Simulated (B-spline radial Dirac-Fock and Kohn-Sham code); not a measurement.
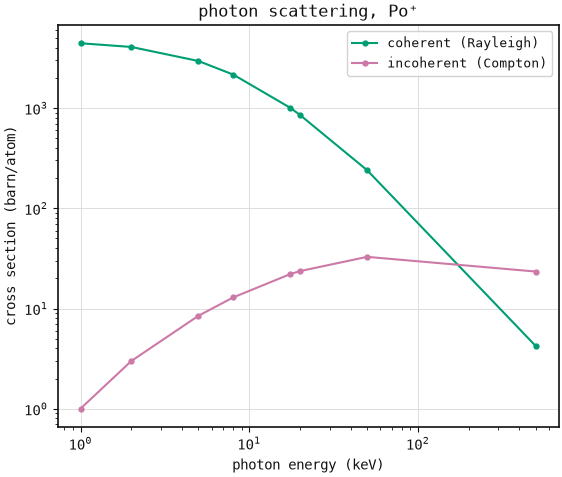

Coherent and incoherent photon scattering cross sections against photon energy, computed at the marked points and joined by straight lines. System: Po⁺ in the configuration [Xe] 4f14 5d10 6s2 6p3. Computed with a B-spline radial atomic code: Thomson × f² and Klein–Nishina × S on Dirac–Fock densities, without anomalous dispersion.

Q: Where does Compton scattering overtake Rayleigh scattering?

A: Between 50.0 keV and 500 keV.

Q: What are the two cross sections at 17.48 keV?

A: Coherent 1010 b, incoherent 22.0 b.
